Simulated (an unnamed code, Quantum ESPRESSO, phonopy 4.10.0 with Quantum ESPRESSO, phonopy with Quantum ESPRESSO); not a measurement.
## RbSbSe3 (Pm-3m): converging finite-displacement phonons

Aim: how the phonons of RbSbSe3 (Pm-3m) from displaced cells move with one setting.

Method: DFT PBEsol, plane waves, GBRV ultrasoft pseudopotentials (first level), in Quantum ESPRESSO 7.5.

The structure was built from a prototype and need not be the compound's stable phase.

### Step 1. The structure

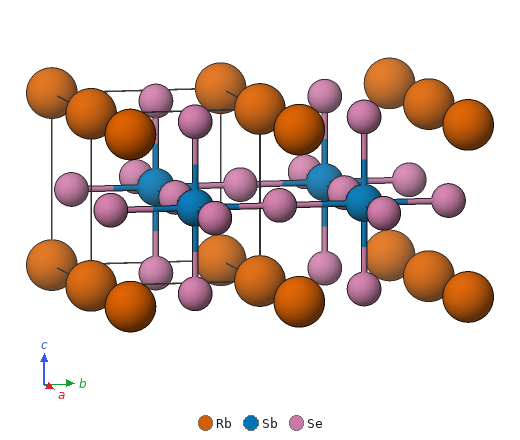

The cell as given, slightly off an axis (rubidium orange, antimony blue, selenium pink). 2×2×1 cells are drawn. Some periodic images of atoms are drawn too.

### Step 2. A first look

A cheap run with smearing and empty bands tells whether the crystal has a gap, which sets the smearing width and the k meshes later on.

This step: DFT PBEsol, scalar-relativistic, plane waves, PAW; PAW set soft_1 (unnamed code).

Input file input.yaml:

```yaml
crystal:
  lattice:
    - [5.3156, 0.0, 0.0]
    - [0.0, 5.3156, 0.0]
    - [0.0, 0.0, 5.3156]
  atoms:
    - { symbol: Rb, position: [0.0, 0.0, 0.0] }
    - { symbol: Sb, position: [0.5, 0.5, 0.5] }
    - { symbol: Se, position: [0.5, 0.5, 0.0] }
    - { symbol: Se, position: [0.5, 0.0, 0.5] }
    - { symbol: Se, position: [0.0, 0.5, 0.5] }
kpoints:
  mp_grid: { grid: [4, 4, 4] }
hamiltonian:
  xc: pbesol
  pseudopotentials: { kind: paw, paw: { folder: soft_1 }, xc_functional: pbe }
scf:
  occupations: { method: gaussian, width: 0.1 }
output:
  forces: true
  stress: true
  eigenvalues: true
```

Command:

```sh
> dft run input.yaml --threads 4 --pin off --max-ram 9216MiB --backend cpu --events-out ev --progress --plain --runs-dir out
```

Numbers of over 12 decimals in the logs are rounded to 6 here.

Output:

```text
Engine: dft, aarch64-unknown-linux-gnu
Pseudopotentials: kind: paw
Pseudopotential: Rb, paw, valence charge 9, recommended cutoff 420 eV (normal), soft_1/Rb.paw
Pseudopotential: Sb, paw, valence charge 15, recommended cutoff 420 eV (normal), soft_1/Sb.paw
Pseudopotential: Se, paw, valence charge 16, recommended cutoff 420 eV (normal), soft_1/Se.paw
Functional definition: PBEsol
  exchange = pbesol_x
  correlation = pbesol_c
Crystal: 5 atoms, lattice volume = 150.195 Å³
Basis set: ecut = 420 eV, 2945 PW (Γ), exchange–correlation on 72×72×72 points (8 copies of the dense FFT grid, shifted against one another)
Bands: 44, of which v1, the nominal top of the filled ones, is band 36 counted from 1 (35 counted from 0)
Symmetry: 48 space group operations
Space group: Pm-3m (ITA 221), of the structure as read, at distance tolerance 5.3e-5 Å
k-points: 10 of 64
[...]
--- Forces (eV/Å), atoms counted from 1 ---
  atom   1  Rb    -0.00000000     0.00000000     0.00000000
  atom   2  Sb     0.00000000    -0.00000000    -0.00000000
  atom   3  Se     0.00000000     0.00000000     0.00000000
  atom   4  Se     0.00000000    -0.00000000     0.00000000
  atom   5  Se     0.00000000    -0.00000000    -0.00000000
  max |Σ_I F_I| component: 7.42e-29 eV/Å
--- Stress (GPa, compression-positive) ---
        0.207582       0.000000       0.000000
        0.000000       0.207582       0.000000
       -0.000000       0.000000       0.207582
  P = ⅓ Tr σ = 0.2076 GPa (2.076 kbar)
--- Band table (eV; the first three rows and the last of 10) ---
  k-point 0: bands = [... 32 lower, 5.4228, 5.4228, 5.5907, 5.5907, 5.5907, 9.8582, 10.8799, 10.8799, ... 3 higher]
  k-point 1: bands = [... 32 lower, 5.1367, 5.1985, 5.3564, 5.4768, 5.4768, 10.6914, 10.9204, 11.1439, ... 3 higher]
  k-point 2: bands = [... 32 lower, 4.8433, 5.0026, 5.4106, 5.4106, 6.2179, 7.8642, 11.6346, 11.8681, ... 3 higher]
  k-point 9: bands = [... 32 lower, 4.8123, 6.5681, 6.5681, 6.5681, 6.7024, 6.7024, 6.7024, 8.8473, ... 3 higher]
[key lines of the parts left out:]
SCF converged after 8 iterations
Free energy (F): -25899.170057 eV
Fermi energy:    5.993490 eV
```

Elapsed: 1.4 s, on 4 threads of Arm Neoverse V2, shared host; peak memory 0.64 GiB; 4.9 s of CPU time.

Worked out from the results:

```
pressure          : 0.2076 GPa
volume per atom   : 30.04 Å³
gap on the k-mesh : 0 eV
```

No gap opens on this mesh, so smearing is kept; the start stands at 0.21 GPa.

### Step 3. The level's own cell, Quantum ESPRESSO PBEsol

A level has its own equilibrium cell, which is sought here. Plane waves with GBRV ultrasoft potentials: the basis doesn't move with the atoms and converges with the cutoff.

This step: DFT PBEsol, plane waves, GBRV ultrasoft pseudopotentials (Quantum ESPRESSO 7.5).

Input file relax.py:

```python
import os
import numpy as np
from ase.io import read, write
from ase.calculators.espresso import Espresso, EspressoProfile
from ase.constraints import FixSymmetry
from ase.optimize import BFGS
from ase.filters import FrechetCellFilter

def calculator(label):
    return Espresso(profile=EspressoProfile(command='mpirun -n 4 pw.x -nk 4', pseudo_dir=os.path.abspath('pseudo')), directory=label,
                    pseudopotentials={'Rb': 'Rb.upf', 'Sb': 'Sb.upf', 'Se': 'Se.upf'}, kpts=(8, 8, 8),
                    input_data=dict(ecutwfc=70.0, ecutrho=420.0, occupations='smearing', smearing='fd', degauss=0.00735, conv_thr=1e-10,
                                    mixing_beta=0.7, electron_maxstep=200, tprnfor=True, tstress=True))

atoms = read('POSCAR')
atoms.set_constraint(FixSymmetry(atoms, symprec=1e-3))
atoms.calc = calculator('relax')
opt = BFGS(FrechetCellFilter(atoms), trajectory='relax.traj')
if not opt.run(fmax=0.002, steps=80):
    raise RuntimeError('relaxation not converged')
print('cell', atoms.cell.cellpar().round(4), 'volume per atom', round(atoms.get_volume() / len(atoms), 4))
```

Input file POSCAR:

```
Rb Sb Se
 1.0000000000000000
     5.3155999999999999    0.0000000000000000    0.0000000000000000
     0.0000000000000000    5.3155999999999999    0.0000000000000000
     0.0000000000000000    0.0000000000000000    5.3155999999999999
 Rb  Sb  Se 
   1   1   3
Direct
  0.0000000000000000  0.0000000000000000  0.0000000000000000
  0.5000000000000000  0.5000000000000000  0.5000000000000000
  0.5000000000000000  0.5000000000000000  0.0000000000000000
  0.5000000000000000  0.0000000000000000  0.5000000000000000
  0.0000000000000000  0.5000000000000000  0.5000000000000000
```

Command:

```sh
> python relax.py
```

Output:

```text

```

Hardware: 4 MPI ranks.

The run was cut off at its time limit.

No relaxed cell came of it, so the runs below take the starting cell.

### Step 4. Forces on displaced atoms, cutoff 16 Ry

At the zone centre all cells move alike, so single atoms of the unit cell are moved, by 0.02 Å along the few directions that symmetry leaves unlike. No relaxation ended before, so this is the starting cell.

Input file forces.py:

```python
import os
import numpy as np
from ase.io import read, write
from ase.calculators.espresso import Espresso, EspressoProfile
from glob import glob

def calculator(label):
    return Espresso(profile=EspressoProfile(command='mpirun -n 4 pw.x -nk 4', pseudo_dir=os.path.abspath('pseudo')), directory=label,
                    pseudopotentials={'Rb': 'Rb.upf', 'Sb': 'Sb.upf', 'Se': 'Se.upf'}, kpts=(8, 8, 8),
                    input_data=dict(ecutwfc=16.0, ecutrho=96.0, occupations='smearing', smearing='fd', degauss=0.00735, conv_thr=1e-10,
                                    mixing_beta=0.7, electron_maxstep=200, tprnfor=True, tstress=False))

forces = []
for name in sorted(glob('POSCAR-*')):
    atoms = read(name, format='vasp')
    atoms.calc = calculator(name.replace('POSCAR', 'disp'))
    forces.append(atoms.get_forces())
    print(name, 'energy', round(atoms.get_potential_energy(), 6), 'eV  largest force', round(float(abs(forces[-1]).max()), 5), 'eV/A', flush=True)
np.save('forces.npy', np.array(forces))
```

POSCAR is that of step 3.

Input file displace.py:

```python
import phonopy
from phonopy.interface.calculator import read_crystal_structure, write_supercells_with_displacements

cell, info = read_crystal_structure('POSCAR', interface_mode='vasp')
ph = phonopy.Phonopy(cell, supercell_matrix=[1, 1, 1], primitive_matrix='P')
ph.generate_displacements(distance=0.02)
write_supercells_with_displacements('vasp', ph.supercell, ph.supercells_with_displacements)
ph.save('phonopy_disp.yaml')
print(len(ph.supercells_with_displacements), 'displaced supercells of', len(ph.supercell), 'atoms')
```

Command:

```sh
> python displace.py
> python forces.py
```

Output:

```text
POSCAR-001 energy -4932.509151 eV  largest force 0.00989 eV/A
POSCAR-002 energy -4932.509416 eV  largest force 0.02723 eV/A
POSCAR-003 energy -4932.509124 eV  largest force 0.01273 eV/A
```

The largest force components lie between 0.0099 and 0.027 eV/Å.

### Step 5. From forces to phonons, cutoff 16 Ry

Forces over shifts give the constants, symmetry fills in the rest, and the drift of the forces is removed so that the acoustic modes vanish at Γ.

Input file phonons.py:

```python
import numpy as np
import phonopy

ph = phonopy.load('phonopy_disp.yaml', produce_fc=False, is_nac=False)
f = np.load('forces.npy')
ph.forces = f - f.mean(axis=1, keepdims=True)
ph.produce_force_constants()
ph.symmetrize_force_constants()
ph.run_qpoints([[0, 0, 0]])
print('THz', np.round(ph.qpoints.frequencies[0], 3))
ph.set_irreps([0, 0, 0], degeneracy_tolerance=0.05)
ph.show_irreps()
```

Command:

```sh
> python phonons.py
```

Output:

```text
THz [-2.252 -2.252 -2.252 -0.784 -0.784 -0.784 -0.    -0.     0.     1.098
  1.098  1.098  1.875  1.875  1.875]

-------------------------------
  Irreducible representations
-------------------------------
q-point: [0. 0. 0.]
Point group: m-3m
Point group at q-point: m-3m

Original rotation matrices:

     1         2         3         4         5         6
 --------  --------  --------  --------  --------  --------
  1  0  0  -1  0  0   0 -1  0   0  1  0  -1  0  0   1  0  0
  0  1  0   0 -1  0   1  0  0  -1  0  0   0 -1  0   0  1  0
  0  0  1   0  0 -1   0  0  1   0  0 -1   0  0  1   0  0 -1

     7         8         9        10        11        12
 --------  --------  --------  --------  --------  --------
  0  1  0   0 -1  0   1  0  0  -1  0  0   0 -1  0   0  1  0
 -1  0  0   1  0  0   0 -1  0   0  1  0  -1  0  0   1  0  0
  0  0  1   0  0 -1   0  0 -1   0  0  1   0  0 -1   0  0  1

    13        14        15        16        17        18
 --------  --------  --------  --------  --------  --------
 -1  0  0   1  0  0   0  1  0   0 -1  0   0  0  1   0  0 -1
  0  1  0   0 -1  0   1  0  0  -1  0  0   1  0  0  -1  0  0
  0  0 -1   0  0  1   0  0 -1   0  0  1   0  1  0   0 -1  0

    19        20        21        22        23        24
 --------  --------  --------  --------  --------  --------
  0  0  1   0  0 -1   0  0  1   0  0 -1   0  0  1   0  0 -1
  0 -1  0   0  1  0  -1  0  0   1  0  0   0  1  0   0 -1  0
  1  0  0  -1  0  0   0 -1  0   0  1  0  -1  0  0   1  0  0

    25        26        27        28        29        30
 --------  --------  --------  --------  --------  --------
  0  0 -1   0  0  1   0  0 -1   0  0  1   0  0 -1   0  0  1
  1  0  0  -1  0  0   0 -1  0   0  1  0  -1  0  0   1  0  0
  0 -1  0   0  1  0  -1  0  0   1  0  0   0  1  0   0 -1  0

    31        32        33        34        35        36
 --------  --------  --------  --------  --------  --------
  0  0 -1   0  0  1   0  1  0   0 -1  0   1  0  0  -1  0  0
[...]
37        38        39        40        41        42
 --------  --------  --------  --------  --------  --------
[...]
43        44        45        46        47        48
 --------  --------  --------  --------  --------  --------
[...]
Transformation matrix:

 1.000  0.000  0.000
 0.000  1.000  0.000
 0.000  0.000  1.000

Rotation matrices after transformation matrix:

     E         i        C4        S4       C4^2       sgh
 --------  --------  --------  --------  --------  --------
[...]
C4        S4       C4^2       sgh       C2        sgd
 --------  --------  --------  --------  --------  --------
[...]
C4^2       sgh       C2        sgd       C3        S6
 --------  --------  --------  --------  --------  --------
[...]
C2        sgd       C3        S6        C4        S4
 --------  --------  --------  --------  --------  --------
[...]
C3        S6        C2        sgd       C3        S6
 --------  --------  --------  --------  --------  --------
[...]
C4        S4        C3        S6        C4        S4
 --------  --------  --------  --------  --------  --------
[...]
0  1  0   0 -1  0   0  0  1   0  0 -1   0  0  1   0  0 -1
  1  0  0  -1  0  0   1  0  0  -1  0  0   0 -1  0   0  1  0

    C3        S6        C2        sgd       C3        S6
 --------  --------  --------  --------  --------  --------
  0 -1  0   0  1  0  -1  0  0   1  0  0   0 -1  0   0  1  0
  0  0  1   0  0 -1   0  0  1   0  0 -1   0  0 -1   0  0  1
 -1  0  0   1  0  0   0  1  0   0 -1  0   1  0  0  -1  0  0

    C2        sgd       C3        S6        C4        S4
 --------  --------  --------  --------  --------  --------
 -1  0  0   1  0  0   0  1  0   0 -1  0   1  0  0  -1  0  0
  0  0 -1   0  0  1   0  0 -1   0  0  1   0  0 -1   0  0  1
  0 -1  0   0  1  0  -1  0  0   1  0  0   0  1  0   0 -1  0

Character table:

  1 (  -2.252): T1u
    ( 3,   0.0) ( 3, 180.0) ( 1,   0.0) ( 1, 180.0) ( 1, 180.0) ( 1,   0.0)
    ( 1,   0.0) ( 1, 180.0) ( 1, 180.0) ( 1,   0.0) ( 1, 180.0) ( 1,   0.0)
    ( 1, 180.0) ( 1,   0.0) ( 1, 180.0) ( 1,   0.0) ( 0,   0.0) ( 0,   0.0)
    ( 1, 180.0) ( 1,   0.0) ( 0,   0.0) ( 0,   0.0) ( 1,   0.0) ( 1, 180.0)
    ( 0,   0.0) ( 0,   0.0) ( 1, 180.0) ( 1,   0.0) ( 0,   0.0) ( 0,   0.0)
    ( 1,   0.0) ( 1, 180.0) ( 0,   0.0) ( 0,   0.0) ( 1,   0.0) ( 1, 180.0)
    ( 0,   0.0) ( 0,   0.0) ( 1, 180.0) ( 1,   0.0) ( 0,   0.0) ( 0,   0.0)
    ( 1, 180.0) ( 1,   0.0) ( 0,   0.0) ( 0,   0.0) ( 1,   0.0) ( 1, 180.0)

  4 (  -0.784): T2u
    ( 3,   0.0) ( 3, 180.0) ( 1, 180.0) ( 1,   0.0) ( 1, 180.0) ( 1,   0.0)
    ( 1, 180.0) ( 1,   0.0) ( 1, 180.0) ( 1,   0.0) ( 1,   0.0) ( 1, 180.0)
    ( 1, 180.0) ( 1,   0.0) ( 1,   0.0) ( 1, 180.0) ( 0,   0.0) ( 0,   0.0)
    ( 1,   0.0) ( 1, 180.0) ( 0,   0.0) ( 0,   0.0) ( 1, 180.0) ( 1,   0.0)
    ( 0,   0.0) ( 0,   0.0) ( 1,   0.0) ( 1, 180.0) ( 0,   0.0) ( 0,   0.0)
    ( 1, 180.0) ( 1,   0.0) ( 0,   0.0) ( 0,   0.0) ( 1, 180.0) ( 1,   0.0)
    ( 0,   0.0) ( 0,   0.0) ( 1,   0.0) ( 1, 180.0) ( 0,   0.0) ( 0,   0.0)
    ( 1,   0.0) ( 1, 180.0) ( 0,   0.0) ( 0,   0.0) ( 1, 180.0) ( 1,   0.0)

  7 (  -0.000): T1u
[...]
10 (   1.098): T1u
[...]
13 (   1.875): T1u
    ( 3,   0.0) ( 3, 180.0) ( 1,   0.0) ( 1, 180.0) ( 1, 180.0) ( 1,   0.0)
    ( 1,   0.0) ( 1, 180.0) ( 1, 180.0) ( 1,   0.0) ( 1, 180.0) ( 1,   0.0)
    ( 1, 180.0) ( 1,   0.0) ( 1, 180.0) ( 1,   0.0) ( 0,   0.0) ( 0,   0.0)
    ( 1, 180.0) ( 1,   0.0) ( 0,   0.0) ( 0,   0.0) ( 1,   0.0) ( 1, 180.0)
    ( 0,   0.0) ( 0,   0.0) ( 1, 180.0) ( 1,   0.0) ( 0,   0.0) ( 0,   0.0)
    ( 1,   0.0) ( 1, 180.0) ( 0,   0.0) ( 0,   0.0) ( 1,   0.0) ( 1, 180.0)
    ( 0,   0.0) ( 0,   0.0) ( 1, 180.0) ( 1,   0.0) ( 0,   0.0) ( 0,   0.0)
    ( 1, 180.0) ( 1,   0.0) ( 0,   0.0) ( 0,   0.0) ( 1,   0.0) ( 1, 180.0)
```

Worked out from the results:

| Property | Result |
| --- | --- |
| highest optical zone-centre mode (no LO-TO term) | 62.53 cm⁻¹ |
| lowest optical zone-centre mode | -75.13 cm⁻¹ |

No LO-TO term; unit eigenvectors of the mass-weighted matrix. Modes at Γ, with each element's share of the kinetic energy (negative means imaginary):

```csv
mode,frequency (cm⁻¹),symmetry,Rb %,Sb %,Se %
1,-75.1,T1u,5,65,31
2,-75.1,T1u,5,65,31
3,-75.1,T1u,5,65,31
4,-26.2,T2u,0,0,100
5,-26.2,T2u,0,0,100
6,-26.2,T2u,0,0,100
7,0.0,T1u,19,27,53
8,0.0,T1u,19,27,53
9,0.0,T1u,19,27,53
10,36.6,T1u,76,1,24
11,36.6,T1u,76,1,24
12,36.6,T1u,76,1,24
13,62.5,T1u,0,7,93
14,62.5,T1u,0,7,93
15,62.5,T1u,0,7,93
```

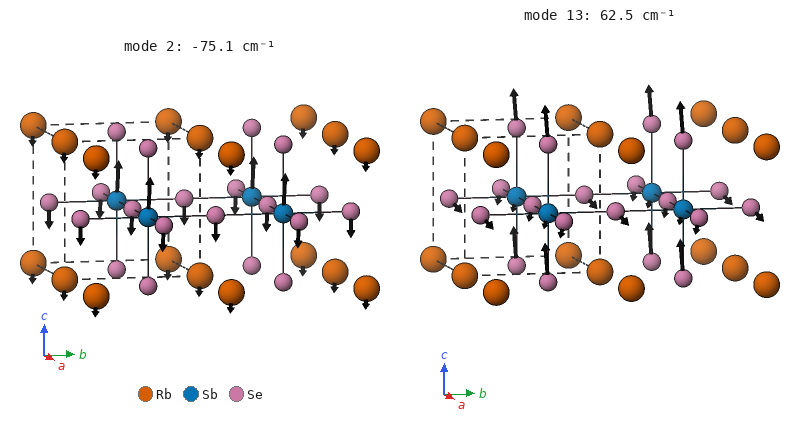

Displacement patterns of modes 2 and 13 at Γ; arrows are exaggerated. 2×2×1 cells are drawn. Some periodic images of atoms are drawn too.

The lowest optical mode at Γ is imaginary, 75i cm⁻¹.

### Step 6. Forces on displaced atoms, cutoff 24 Ry

The cutoff sets the plane-wave basis or, with atomic orbitals, the real-space grid on which the energy ripples as atoms move; second derivatives magnify both errors, so it is scanned. No relaxation ended before, so this is the starting cell.

Changes to forces.py since step 4:

```diff
@@ -9,3 +9,3 @@
                     pseudopotentials={'Rb': 'Rb.upf', 'Sb': 'Sb.upf', 'Se': 'Se.upf'}, kpts=(8, 8, 8),
-                    input_data=dict(ecutwfc=16.0, ecutrho=96.0, occupations='smearing', smearing='fd', degauss=0.00735, conv_thr=1e-10,
+                    input_data=dict(ecutwfc=24.0, ecutrho=144.0, occupations='smearing', smearing='fd', degauss=0.00735, conv_thr=1e-10,
                                     mixing_beta=0.7, electron_maxstep=200, tprnfor=True, tstress=False))
```

POSCAR is that of step 4.

displace.py is that of step 4.

Command:

```sh
> python displace.py
> python forces.py
```

Output:

```text
POSCAR-001 energy -4998.363338 eV  largest force 0.01763 eV/A
POSCAR-002 energy -4998.363316 eV  largest force 0.06074 eV/A
POSCAR-003 energy -4998.363178 eV  largest force 0.05299 eV/A
```

The largest force components lie between 0.018 and 0.061 eV/Å.

### Step 7. Force constants by phonopy, cutoff 24 Ry

phonons.py is that of step 5.

Command:

```sh
> python phonons.py
```

Output:

```text
THz [-2.176 -2.176 -2.176 -0.999 -0.999 -0.999 -0.    -0.     0.     1.794
  1.794  1.794  4.036  4.036  4.036]

-------------------------------
  Irreducible representations
-------------------------------
q-point: [0. 0. 0.]
Point group: m-3m
Point group at q-point: m-3m

Original rotation matrices:

     1         2         3         4         5         6
 --------  --------  --------  --------  --------  --------
  1  0  0  -1  0  0   0 -1  0   0  1  0  -1  0  0   1  0  0
  0  1  0   0 -1  0   1  0  0  -1  0  0   0 -1  0   0  1  0
  0  0  1   0  0 -1   0  0  1   0  0 -1   0  0  1   0  0 -1

     7         8         9        10        11        12
 --------  --------  --------  --------  --------  --------
[...]
13        14        15        16        17        18
 --------  --------  --------  --------  --------  --------
[...]
37        38        39        40        41        42
[...]
43        44        45        46        47        48
[...]
Transformation matrix:

 1.000  0.000  0.000
 0.000  1.000  0.000
[...]
C2        sgd       C3        S6        C4        S4
[...]
C3        S6        C2        sgd       C3        S6
[...]
C4        S4        C3        S6        C4        S4
[...]
C3        S6        C2        sgd       C3        S6
 --------  --------  --------  --------  --------  --------
[...]
C2        sgd       C3        S6        C4        S4
 --------  --------  --------  --------  --------  --------
[...]
0  0 -1   0  0  1   0  0 -1   0  0  1   0  0 -1   0  0  1
  0 -1  0   0  1  0  -1  0  0   1  0  0   0  1  0   0 -1  0

Character table:

  1 (  -2.176): T1u
    ( 3,   0.0) ( 3, 180.0) ( 1,   0.0) ( 1, 180.0) ( 1, 180.0) ( 1,   0.0)
    ( 1,   0.0) ( 1, 180.0) ( 1, 180.0) ( 1,   0.0) ( 1, 180.0) ( 1,   0.0)
    ( 1, 180.0) ( 1,   0.0) ( 1, 180.0) ( 1,   0.0) ( 0,   0.0) ( 0,   0.0)
[...]
4 (  -0.999): T2u
[...]
7 (  -0.000): T1u
[...]
10 (   1.794): T1u
[...]
13 (   4.036): T1u
[...]
( 0,   0.0) ( 0,   0.0) ( 1, 180.0) ( 1,   0.0) ( 0,   0.0) ( 0,   0.0)
    ( 1, 180.0) ( 1,   0.0) ( 0,   0.0) ( 0,   0.0) ( 1,   0.0) ( 1, 180.0)
```

The highest optical mode goes from 63 cm⁻¹ in the first run to 135 cm⁻¹ in the same cell.

### Step 8. The two compared: Quantum ESPRESSO PBEsol GBRV ultrasoft 16 and Quantum ESPRESSO PBEsol GBRV ultrasoft 24

Both runs label their modes, so like is set beside like.

Worked out from the results:

- root-mean-square difference: 38.07 cm⁻¹
- largest difference: 72.1 cm⁻¹

Optical modes, paired by symmetry label. Frequencies side by side, by row:

```csv
q (reciprocal lattice),mode,Quantum ESPRESSO PBEsol GBRV ultrasoft 16 (cm⁻¹),Quantum ESPRESSO PBEsol GBRV ultrasoft 24 (cm⁻¹)
0 0 0,1,-75.13,-72.59
0 0 0,2,-75.13,-72.59
0 0 0,3,-75.13,-72.59
0 0 0,4,-26.17,-33.31
0 0 0,5,-26.17,-33.31
0 0 0,6,-26.17,-33.31
0 0 0,10,36.62,59.86
0 0 0,11,36.62,59.86
0 0 0,12,36.62,59.86
0 0 0,13,62.53,134.6
0 0 0,14,62.53,134.6
0 0 0,15,62.53,134.6
```

The largest difference on the solved modes is 72.1 cm⁻¹, 96 % of the first level's largest frequency in size, on a mode that goes from 63 to 135 cm⁻¹.

### Step 9. Forces on displaced atoms, cutoff 32 Ry

No relaxation ended before, so this is the starting cell.

Changes to forces.py since step 6:

```diff
@@ -9,3 +9,3 @@
                     pseudopotentials={'Rb': 'Rb.upf', 'Sb': 'Sb.upf', 'Se': 'Se.upf'}, kpts=(8, 8, 8),
-                    input_data=dict(ecutwfc=24.0, ecutrho=144.0, occupations='smearing', smearing='fd', degauss=0.00735, conv_thr=1e-10,
+                    input_data=dict(ecutwfc=32.0, ecutrho=192.0, occupations='smearing', smearing='fd', degauss=0.00735, conv_thr=1e-10,
                                     mixing_beta=0.7, electron_maxstep=200, tprnfor=True, tstress=False))
```

POSCAR is that of step 6.

displace.py is that of step 6.

Command:

```sh
> python displace.py
> python forces.py
```

Output:

```text
POSCAR-001 energy -5003.128221 eV  largest force 0.01754 eV/A
POSCAR-002 energy -5003.128157 eV  largest force 0.06493 eV/A
POSCAR-003 energy -5003.128039 eV  largest force 0.0556 eV/A
```

The largest force components lie between 0.018 and 0.065 eV/Å.

(Part 1 of 2 ends here.)

[Host names and launcher messages were left out of these logs when they were recorded.]

[Logs are printed without paths, hosts, clocks, repeated set-up lines and the standing remarks that a program may print on its own settings, such as how far it seeks lower states.]

[Hosts, paths, dates, database ids (printed as entryN), source tags and the programs' standing remarks are cut or masked in the printed files.]
